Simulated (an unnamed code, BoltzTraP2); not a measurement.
# CdGeS2 (invented, CuAu-ordered zincblende type): band edges, effective masses and transport

How do electrons and holes move in CdGeS2 (invented, CuAu-ordered zincblende type)? Find the band edges, their curvature and the transport coefficients against doping.

Program: the unnamed code. Level of theory: DFT PBEsol, scalar-relativistic, plane waves, PAW. Results are calculated unless marked as measured.

## (1) Set-up

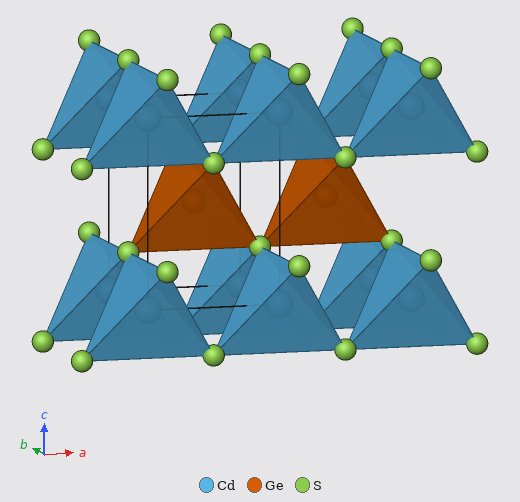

The starting structure, seen slightly off an axis (cadmium blue, germanium orange, sulfur green). 2×1×1 cells are drawn. Some periodic images of atoms are drawn too.

## (2) A first look on a coarse mesh

A cheap first run: it tells metal from semiconductor and sets the mesh and the occupations of what follows.

Contents of input.yaml:

```yaml
crystal:
  lattice:
    - [3.91918, 0.0, 0.0]
    - [0.0, 3.91918, 0.0]
    - [0.0, 0.0, 5.54256]
  atoms:
    - { symbol: Cd, position: [0.0, 0.0, 0.0] }
    - { symbol: Ge, position: [0.5, 0.5, 0.5] }
    - { symbol: S, position: [0.0, 0.5, 0.25] }
    - { symbol: S, position: [0.5, 0.0, 0.75] }
kpoints:
  mp_grid: { grid: [6, 6, 4] }
hamiltonian:
  xc: pbesol
scf:
  occupations: { method: gaussian, width: 0.1 }
output:
  forces: true
  stress: true
  eigenvalues: true
```

On the command line:

```
$ dft run input.yaml --threads 2 --pin off --max-ram 5120MiB --backend cpu --events-out ev --progress --plain --runs-dir out
```

Numbers of over 12 decimals in the logs are rounded to 6 here.

Output:

```text
Engine: dft, x86_64-unknown-linux-gnu
Pseudopotentials: kind: paw
Pseudopotential: Cd, paw, valence charge 20, recommended cutoff 420 eV (normal), Cd.paw
Pseudopotential: Ge, paw, valence charge 14, recommended cutoff 420 eV (normal), Ge.paw
Pseudopotential: S, paw, valence charge 6, recommended cutoff 420 eV (normal), S.paw
Functional definition: PBEsol
  exchange = pbesol_x
  correlation = pbesol_c
Crystal: 4 atoms, lattice volume = 85.134 Å³
Basis set: ecut = 420 eV, 1675 PW (Γ), exchange–correlation on 54×54×80 points (8 copies of the dense FFT grid, shifted against one another)
Bands: 28, of which v1, the nominal top of the filled ones, is band 23 counted from 1 (22 counted from 0)
Symmetry: 8 space group operations
Space group: P-4m2 (ITA 115), of the structure as read, at distance tolerance 4.4e-5 Å
k-points: 30 of 144 (time reversal used)
Non-local potential: Cd, projectors of the file, l = 0: 3, l = 1: 2, l = 2: 2, l = 3: 1
Non-local potential: Ge, projectors of the file, l = 0: 2, l = 1: 2, l = 2: 3, l = 3: 1
Non-local potential: S, projectors of the file, l = 0: 2, l = 1: 2, l = 2: 2
PAW form: soft (Blöchl's): semilocal exchange-correlation on the pseudo side does not see the compensation charge
PAW frozen core: Cd, regenerated for the run's functional, and the local potential with it (the file was generated under x = pbe(κ = 0.804, μ = 0.219515), c = pbe(β = 0.066725))
PAW frozen core: Ge, regenerated for the run's functional, and the local potential with it (the file was generated under x = pbe(κ = 0.804, μ = 0.219515), c = pbe(β = 0.066725))
PAW frozen core: S, regenerated for the run's functional, and the local potential with it (the file was generated under x = pbe(κ = 0.804, μ = 0.219515), c = pbe(β = 0.066725))
PAW one-centre angular grid: Cd, 590 points (default); XC on 64 Gauss nodes
PAW one-centre angular grid: Ge, 590 points (default); XC on 64 Gauss nodes
PAW one-centre angular grid: S, 110 points (default); XC on 64 Gauss nodes
Initial density: superposition of atomic densities (neutral atoms: chi_scale 0, normalization atom), corrected by the library's trained network
Initial wavefunctions: pseudopotential atomic-orbital guess
Functional: x = pbesol(κ = 0.804, μ = 0.123457), c = pbesol(β = 0.046)
SCF iter   1: F=—  HF=-14207.613449 eV  |F-HF|=—  |Δ(HF+E_count)|=         —  Δρ=4.96e-3  dr2=2.61e-2  ethr=1.77e-3  ⟨swp⟩=5.2  Hψ=3338  notcnv=0
preconditioner: auto → LDOS  [insulator: Δε(μ)=0.144 eV  Ē_g=10.714 eV  σ=0.100 eV  W_gap=0.69  n_scr=20 (ndim 8)  ℏωp=21.3 eV  f_vac=0.037  D(μ)=0.65/eV (n_scr^D=2)  ε∞_Penn≈5.0  β→1.0]
SCF iter   2: F=—  HF=-14207.612238 eV  |F-HF|=—  |Δ(HF+E_count)|=   1.21e-3  Δρ=4.18e-3  dr2=1.47e-2  ethr=5.68e-5  ⟨swp⟩=2.0  Hψ=1855  notcnv=0  defer=23
SCF iter   3: F=—  HF=-14207.606988 eV  |F-HF|=—  |Δ(HF+E_count)|=   5.25e-3  Δρ=9.21e-4  dr2=5.84e-4  ethr=3.19e-5  ⟨swp⟩=2.0  Hψ=1480  notcnv=0  defer=23
SCF iter   4: F=—  HF=-14207.606855 eV  |F-HF|=—  |Δ(HF+E_count)|=   1.34e-4  Δρ=2.19e-4  dr2=4.27e-5  ethr=1.27e-6  ⟨swp⟩=2.0  Hψ=1477  notcnv=0  defer=23
SCF iter   5: F=—  HF=-14207.606877 eV  |F-HF|=—  |Δ(HF+E_count)|=   2.23e-5  Δρ=5.72e-5  dr2=6.03e-6  ethr=9.29e-8  ⟨swp⟩=2.0  Hψ=1182  notcnv=0  defer=23
SCF iter   6: F=—  HF=-14207.606876 eV  |F-HF|=—  |Δ(HF+E_count)|=   1.16e-6  Δρ=1.41e-5  dr2=1.26e-7  ethr=1.31e-8  ⟨swp⟩=2.0  Hψ=1122  notcnv=0  defer=23
SCF iter   7: F=-14207.606876 eV  HF=-14207.606876 eV  |F-HF|=1.15e-8  |Δ(HF+E_count)|=   6.94e-8  Δρ=3.98e-6  dr2=8.83e-9  ethr=2.17e-10  ⟨swp⟩=7.4  Hψ=3483  notcnv=0
SCF 1 converged in 7 iterations: F = -14207.606876 eV  dr2 = 8.83e-9
  greatest PAW one-centre occupation: 1.000 electrons in one spin orbital (limit 2), on the Cd atom at site 0 (counted from 0), in its partial waves of l = 0
SCF converged after 7 iterations
Free energy (F): -14207.606876 eV
Harris-Foulkes:  -14207.606876 eV  (|F-HF|=1.15e-8)
Internal energy: -14207.603698 eV  (E = F + TS)
E sigma→0 (E₀):  -14207.605287 eV
Entropy (-TS):   -0.003178 eV (-0.795 meV/atom)
Fermi energy:    9.709754 eV
--- Per-component energies (eV) ---
  E_band       = -626.938287
  E_kinetic    = 836.373964
  E_local      = -6553.128014  (includes V_loc(G=0)·N_el)
  E_nonlocal   = 510.327303
  E_hartree    = 2947.420304
  E_xc         = -446.140202
  E_vxc        = -464.762007  (∫ρ·V_xc dr)
  E_paw        = -7154.848229  (= ΣΔE_a)
  E_vpaw       = -850.589651  (= ΣTr[D̂ρ^β])
  E_aug_tail   = 0.000307  (compensation charges beyond the density's cutoff)
  E_ewald      = -4348.992925
  E_core_change = 1.383795  (= ΣΔE_core)
  E_smearing   = -0.003178  (= −TS)
  E_closure    = -0.000000  (closes the sum)
  Σ components = -14207.606876   (vs F -14207.606876, Δ=0.00e0)
--- Forces (eV/Å), atoms counted from 1 ---
  atom   1  Cd    -0.00000000    -0.00000000     0.00000000
  atom   2  Ge     0.00000000    -0.00000000    -0.00000000
  atom   3  S     -0.00000000     0.00000000     0.04784538
  atom   4  S     -0.00000000     0.00000000    -0.04784538
  max |Σ_I F_I| component: 1.63e-16 eV/Å
--- Stress (GPa, compression-positive) ---
       15.160472       0.000000       0.000000
        0.000000      15.160472       0.000000
        0.000000       0.000000      13.190175
  P = ⅓ Tr σ = 14.5037 GPa (145.037 kbar)
--- Band table (eV; the first three rows and the last of 30) ---
  k-point 0: bands = [... 19 lower, 6.9541, 7.0582, 7.0971, 7.0971, 9.3402, 10.6452, 11.9358, 11.9358, ... 1 higher]
  k-point 1: bands = [... 19 lower, 5.3591, 6.6778, 6.6778, 8.3476, 9.4502, 11.0129, 12.3436, 12.4802, ... 1 higher]
  k-point 2: bands = [... 19 lower, 4.9713, 6.1851, 6.1851, 8.8588, 9.4513, 11.7234, 12.1580, 13.1439, ... 1 higher]
  k-point 29: bands = [... 19 lower, 4.1260, 4.1260, 4.4593, 10.1192, 11.7908, 11.7908, 13.8606, 14.0306, ... 1 higher]
```

Elapsed: 3.2 s, on 2 threads of Intel Xeon Platinum 8488C (Sapphire Rapids), shared host; peak memory 0.42 GiB.

In the SCF lines HF is the Harris–Foulkes energy and dr2 the Hartree energy of the density residual, in eV; the loop may stop once dr2 is under the threshold and the program's other checks hold. Hψ counts applications of the Hamiltonian.

This step gave:

| Quantity | Value |
| --- | --- |
| free energy | -14207.6069 eV |
| energy at zero smearing | -14207.6053 eV |
| smearing term TS | 0.003178 eV |
| pressure | 14.50 GPa |
| energy per atom | -3551.9013 eV |
| volume per atom | 21.28 Å³ |
| gap on the ground-state mesh | 0 eV |

The cell starts compressed (14.5 GPa), and the mesh shows no gap.

## (3) Rough relaxation

The start is far from rest, so a rough relaxation on the coarse mesh comes first.

Changes to input.yaml since step 2:

```diff
@@ -20 +20,6 @@
   eigenvalues: true
+relax:
+  adjacent_minimum: "off"
+  f_tol: 0.05
+  max_steps: 80
+  cell: { stress_tol: 0.5 }
```

Output:

```text
[...]
Crystal: 4 atoms, lattice volume = 85.134 Å³
Basis set: ecut = 420 eV, 1675 PW (Γ), exchange–correlation on 54×54×80 points (8 copies of the dense FFT grid, shifted against one another)
Bands: 28, of which v1, the nominal top of the filled ones, is band 23 counted from 1 (22 counted from 0)
Symmetry: 8 space group operations
[...]
k-points: 30 of 144 (time reversal used)
[...]
SCF iter   1: F=—  HF=-14207.613449 eV  |F-HF|=—  |Δ(HF+E_count)|=         —  Δρ=4.96e-3  dr2=2.61e-2  ethr=1.77e-3  ⟨swp⟩=5.2  Hψ=3338  notcnv=0
[...]
SCF iter   7: F=-14207.606876 eV  HF=-14207.606876 eV  |F-HF|=1.15e-8  |Δ(HF+E_count)|=   6.92e-8  Δρ=3.98e-6  dr2=8.83e-9  ethr=2.17e-10  ⟨swp⟩=7.4  Hψ=3484  notcnv=0
SCF 1 converged in 7 iterations: F = -14207.606876 eV  dr2 = 8.83e-9
[...]
relax step   1: F+E_penalty+E_count = -14207.60687605 eV  Δ(F+E_penalty+E_count) = +0.000e0 eV  max|allowed force component| = 4.785e-2 eV/Å  Δτ_max = 0.0000 Å  P = +14.504 GPa  Ω = 85.134 Å³  (7 SCF iters, dr2 threshold 1.00e-7 eV, accepted)
Crystal: 4 atoms, lattice volume = 96.506 Å³
Basis set: ecut = 420 eV, 1907 PW (Γ), exchange–correlation on 54×54×80 points (8 copies of the dense FFT grid, shifted against one another)
[...]
iter 1 solved again at ethr=3.58e-5 eV; its pass at ethr=3.10e-3 eV (dr2=1.64e-2 eV) is discarded
[...]
SCF iter   8: F=-14208.242495 eV  HF=-14208.242495 eV  |F-HF|=1.59e-7  |Δ(HF+E_count)|=   9.77e-8  Δρ=1.18e-5  dr2=2.95e-7  ethr=8.70e-10  ⟨swp⟩=3.1  Hψ=3116  notcnv=0
SCF 2 converged in 8 iterations: F = -14208.242495 eV  dr2 = 2.95e-7
relax step   2: F+E_penalty+E_count = -14208.24249497 eV  Δ(F+E_penalty+E_count) = -6.356e-1 eV  max|allowed force component| = 2.820e-1 eV/Å  Δτ_max = 0.0031 Å  P = +4.114 GPa  Ω = 96.506 Å³  energy of the carried Pulay correction = -1.557e-3 eV  (8 SCF iters, dr2 threshold 4.00e-7 eV, accepted)
Crystal: 4 atoms, lattice volume = 102.301 Å³
Basis set: ecut = 420 eV, 1975 PW (Γ), exchange–correlation on 54×54×80 points (8 copies of the dense FFT grid, shifted against one another)
[...]
SCF iter   7: F=-14208.342103 eV  HF=-14208.342103 eV  |F-HF|=3.09e-8  |Δ(HF+E_count)|=   6.17e-7  Δρ=7.85e-6  dr2=6.13e-8  ethr=8.70e-10  ⟨swp⟩=5.2  Hψ=3354  notcnv=0
SCF 3 converged in 7 iterations: F = -14208.342103 eV  dr2 = 6.13e-8
relax step   3: F+E_penalty+E_count = -14208.34210335 eV  Δ(F+E_penalty+E_count) = -9.961e-2 eV  max|allowed force component| = 4.929e-2 eV/Å  Δτ_max = 0.0390 Å  P = +0.648 GPa  Ω = 102.301 Å³  energy of the carried Pulay correction = -2.278e-3 eV  (7 SCF iters, dr2 threshold 4.00e-7 eV, accepted)
[...]
relax step   4: F+E_penalty+E_count = -14208.34498131 eV  Δ(F+E_penalty+E_count) = -2.878e-3 eV  max|allowed force component| = 5.776e-3 eV/Å  Δτ_max = 0.0081 Å  P = +0.050 GPa  Ω = 103.479 Å³  energy of the carried Pulay correction = -2.419e-3 eV  (6 SCF iters, dr2 threshold 4.00e-7 eV, accepted)
Basis set: ecut = 420 eV, 1991 PW (Γ), exchange–correlation on 60×60×80 points (8 copies of the dense FFT grid, shifted against one another)
[...]
SCF iter   8: F=-14208.349492 eV  HF=-14208.349492 eV  |F-HF|=5.84e-10  |Δ(HF+E_count)|=   5.62e-9  Δρ=1.22e-6  dr2=3.23e-9  ethr=8.70e-12  ⟨swp⟩=4.8  Hψ=2824  notcnv=0
SCF 5 converged in 8 iterations: F = -14208.349492 eV  dr2 = 3.23e-9
relax step   5: F+E_penalty+E_count = -14208.34949175 eV  Δ(F+E_penalty+E_count) = -4.510e-3 eV  max|allowed force component| = 5.789e-3 eV/Å  Δτ_max = 0.0000 Å  P = +0.136 GPa  Ω = 103.479 Å³  stress off target by 1.62e-1 GPa  SCF on the basis re-selected at this cell (its energy is not comparable with the rows above)  (8 SCF iters)
basis re-selected at this cell: Δ(F+E_penalty+E_count) = -4.510e-3 eV, ΔP = +0.086 GPa vs the last step (what re-selecting the basis moved, of the pressure what is left beyond the Pulay correction that the steps carried, after the strain that the cell walked since its last selection, with what the two solves' SCF thresholds leave and, on support functions, any second-order correction that the steps lacked; it is no measure of the basis error at this ecutwfc). The dense FFT grid was sized anew with the basis: this SCF ran on 30×30×40 points, the steps before it on 27×27×40, so part of this shift can come from that change (see relax.cell in the input reference). [rest of the remark cut]
SCF converged after 8 iterations
Free energy (F): -14208.349492 eV
[...]
Internal energy: -14208.348610 eV  (E = F + TS)
E sigma→0 (E₀):  -14208.349051 eV
Entropy (-TS):   -0.000882 eV (-0.221 meV/atom)
Fermi energy:    6.948175 eV
[...]
--- Forces (eV/Å), atoms counted from 1 ---
  atom   1  Cd     0.00000000    -0.00000000    -0.00000000
  atom   2  Ge    -0.00000000     0.00000000     0.00000000
  atom   3  S      0.00000000    -0.00000000    -0.00578855
  atom   4  S      0.00000000    -0.00000000     0.00578855
  max |Σ_I F_I| component: 2.50e-16 eV/Å
--- Stress (GPa, compression-positive) ---
        0.122711      -0.000000       0.000000
       -0.000000       0.122711      -0.000000
        0.000000      -0.000000       0.162330
  P = ⅓ Tr σ = 0.1359 GPa (1.359 kbar)
--- Band table (eV; the first three rows and the last of 30) ---
  k-point 0: bands = [... 19 lower, 4.0048, 4.6970, 4.6970, 4.7028, 7.0457, 7.8951, 9.1892, 9.1892, ... 1 higher]
  k-point 1: bands = [... 19 lower, 3.0514, 4.3797, 4.3797, 5.5101, 7.0907, 8.2341, 9.5368, 9.5368, ... 1 higher]
  k-point 2: bands = [... 19 lower, 3.1549, 3.9796, 3.9796, 5.9691, 7.0081, 8.9858, 9.3204, 9.9237, ... 1 higher]
  k-point 29: bands = [... 19 lower, 2.5177, 2.5177, 2.8709, 6.9163, 9.1438, 9.1438, 10.7048, 11.2969, ... 1 higher]
--- Relaxed structure (4 steps of the walk, 4 accepted, 1 SCFs on fresh bases) ---
  F+E_penalty+E_count = -14208.34949175 eV   max|allowed force component| = 5.789e-3 eV/Å   (the final SCF, on the basis selected at the relaxed cell)
  cell:  # Å, volume = 103.4790 Å³
    - [4.229145, 0, 2.1040198944814285e-17]
    - [0, 4.229145, 0]
    - [2.975534807372202e-17, 0, 5.785580]
  atoms:
    - { symbol: Cd, position: [0, 0, 0] }
    - { symbol: Ge, position: [0.5, 0.5, 0.5] }
    - { symbol: S, position: [3.118294638382182e-19, 0.5, 0.242056] }
    - { symbol: S, position: [0.5, 0, 0.757944] }
```

Wall time 12 s (2 threads); peak memory 0.43 GiB.

Relaxation path:

```
step  energy less that of the first step (eV)  largest force component (eV/Å)  pressure (GPa)  volume (Å³)
   1                                   0.0000                          0.0478           14.50        85.13
   2                                  -0.6356                          0.2820            4.11        96.51
   3                                  -0.7352                          0.0493            0.65       102.30
   4                                  -0.7381                          0.0058            0.05       103.48
  5*                                  -0.7426                          0.0058            0.14       103.48
```

Relaxation steps marked * repeat the geometry before them on a plane-wave basis chosen anew for their cell, so energy and pressure can jump there.

Forces are held to the 8 operations that the run works with; a distortion that breaks them can't arise in this run.

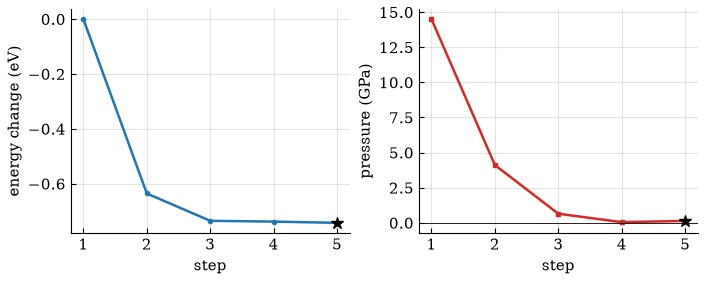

Energy and pressure along the relaxation. Stars mark steps on a basis chosen anew.

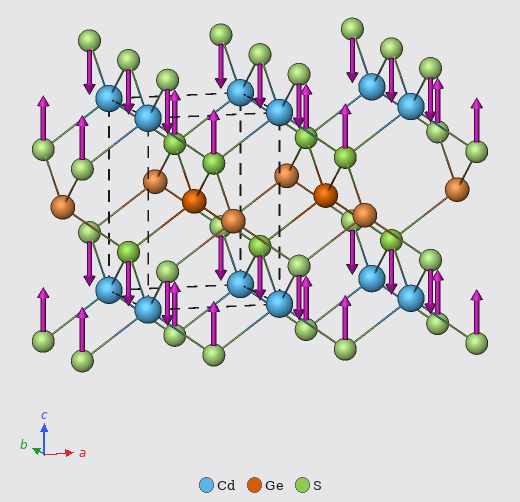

Displacements in the relaxation, exaggerated, measured against the changing cell; the longest in the cell stands for 0.05 Å. 2×1×1 cells are drawn. Some periodic images of atoms are drawn too.

```
conventional cell, symmetrised  before  after   change
                         a (Å)   3.919  4.229   +7.9 %
                         b (Å)   3.919  4.229   +7.9 %
                         c (Å)   5.543  5.786   +4.4 %
              volume (Å³/atom)   21.28  25.87  +21.5 %
```

The atoms that moved most (Å, as changes of fractional coordinates times the final cell):

```
atom     dx     dy      dz  length
  S3  0.000  0.000  -0.046   0.046
  S4  0.000  0.000   0.046   0.046
```

This step gave:

```
free energy                         : -14208.3495 eV
energy at zero smearing             : -14208.3491 eV
smearing term TS                    : 8.82e-4 eV
pressure                            : 0.1359 GPa
energy per atom                     : -3552.0873 eV
volume per atom                     : 25.87 Å³
VBM k                               : -0.5, -0.5, -0.5
CBM k                               : 0, 0, -0.5
gap on the ground-state mesh        : 0.09176 eV
direct gap on the ground-state mesh : 1.039 eV
```

The relaxation ends with a largest force component of 0.0058 eV/Å and a pressure of 0.14 GPa.

## (4) Relaxation

Gaps and masses hang on the geometry, which is therefore relaxed at this level first.

Contents of input.yaml:

```yaml
crystal:
  lattice:
    - [4.2291447993, 0.0, 0.0]
    - [0.0, 4.2291447993, 0.0]
    - [0.0, 0.0, 5.7855804639]
  atoms:
    - { symbol: Cd, position: [0.0, 0.0, 0.0] }
    - { symbol: Ge, position: [0.5, 0.5, 0.5] }
    - { symbol: S, position: [0.0, 0.5, 0.2420557717] }
    - { symbol: S, position: [0.5, 0.0, 0.7579442283] }
kpoints:
  mp_grid: { grid: [8, 8, 6] }
hamiltonian:
  xc: pbesol
scf:
  occupations: { method: gaussian, width: 0.01 }
output:
  forces: true
  stress: true
  eigenvalues: true
relax:
  adjacent_minimum: "off"
  f_tol: 0.005
  max_steps: 80
  cell: { stress_tol: 0.05 }
```

Output:

```text
[...]
Crystal: 4 atoms, lattice volume = 103.479 Å³
Basis set: ecut = 420 eV, 1991 PW (Γ), exchange–correlation on 60×60×80 points (8 copies of the dense FFT grid, shifted against one another)
Bands: 28, of which v1, the nominal top of the filled ones, is band 23 counted from 1 (22 counted from 0)
Symmetry: 8 space group operations
[...]
k-points: 60 of 384 (time reversal used)
[...]
--- Relaxed structure (4 steps of the walk, 4 accepted, 1 SCFs on fresh bases) ---
[...]
cell:  # Å, volume = 103.9415 Å³
    - [4.214042, 0.0, 0]
    - [0.0, 4.214042, 0.0]
    - [0, 0.0, 5.853172]
  atoms:
    - { symbol: Cd, position: [0, 0.0, 0] }
    - { symbol: Ge, position: [0.500000, 0.500000, 0.5] }
    - { symbol: S, position: [0, 0.500000, 0.241351] }
    - { symbol: S, position: [0.500000, 0.0, 0.758649] }
[key lines of the parts left out:]
SCF converged after 7 iterations
Free energy (F): -14208.350750 eV
Fermi energy:    6.877724 eV
P = ⅓ Tr σ = -0.0379 GPa (-0.379 kbar)
```

It took 25 s on 2 threads; peak memory 0.53 GiB.

The steps of the relaxation:

```
step  energy less that of the first step (eV)  largest force component (eV/Å)  pressure (GPa)  volume (Å³)
   1                                   0.0000                          0.0154            0.15       103.48
   2                                  -0.0002                          0.0007            0.00       103.81
   3                                  -0.0003                          0.0022           -0.03       103.88
   4                                  -0.0005                          0.0028           -0.04       103.94
  5*                                  -0.0006                          0.0028           -0.04       103.94
```

Relaxation steps marked * repeat the geometry before them on a plane-wave basis chosen anew for their cell, so energy and pressure can jump there.

The run keeps the 8 symmetry operations that it works with, so distortions that break them were not tested.

```
conventional cell, symmetrised  before  after  change
                         a (Å)   4.229  4.214  -0.4 %
                         b (Å)   4.229  4.214  -0.4 %
                         c (Å)   5.786  5.853  +1.2 %
              volume (Å³/atom)   25.87  25.99  +0.4 %
```

The relaxed structure:

```xyz
4
Lattice="4.2140 0.0000 0.0000 0.0000 4.2140 0.0000 0.0000 0.0000 5.8532" Properties=species:S:1:pos:R:3 pbc="T T T"
Cd    0.0000    0.0000    0.0000
Ge    2.1070    2.1070    2.9266
S     0.0000    2.1070    1.4127
S     2.1070    0.0000    4.4405
```

This step gave:

- free energy: -14208.3508 eV
- pressure: -0.03785 GPa
- energy per atom: -3552.0877 eV
- volume per atom: 25.99 Å³
- gap on the ground-state mesh: 0.1786 eV
- direct gap on the ground-state mesh: 1.029 eV

The cell grew by 0.4 % in volume.

(Continued in part 2 of 4.)

[Launcher and loader lines and one remark on files are left out of these logs.]

[Logs are printed without paths, hosts, clocks, repeated set-up lines and the standing remarks that a program may print on its own settings, such as how far it seeks lower states.]

[Hosts, paths, dates, database ids (printed as entryN), source tags and the programs' standing remarks are cut or masked in the printed files.]
